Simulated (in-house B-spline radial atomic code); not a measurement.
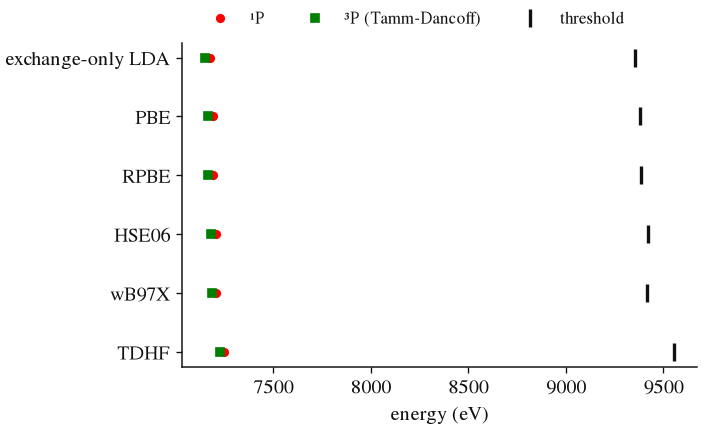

The closed-shell system Co²⁵⁺, 1s2. All runs are linear response, scalar-relativistic (spin-free X2C), without spin-orbit coupling, computed with an in-house B-spline radial code. The plot shows the lowest ¹P (full response) and ³P (Tamm-Dancoff) excitations, 1s→2p, by HSE06, PBE, RPBE, TDHF, exchange-only LDA and wB97X, with each method's ionisation threshold.

**How far do the methods spread?**

The ¹P energy runs from 7174 eV (exchange-only LDA) to 7247 eV (TDHF), the ³P energy from 7151 eV (exchange-only LDA) to 7224 eV (TDHF). The gap between the two (full singlet less Tamm-Dancoff triplet) is smallest for wB97X (22.1 eV) and largest for TDHF (23.6 eV). The thresholds spread from 9355 eV to 9552 eV.

Time and hardware: 6 timed runs behind this took 0.2 to 0.4 s of wall time each (median 0.2 s), on one thread of Intel Xeon Platinum 8259CL (Skylake/Cascade Lake). The hosts were shared with other jobs, which can slow a run.
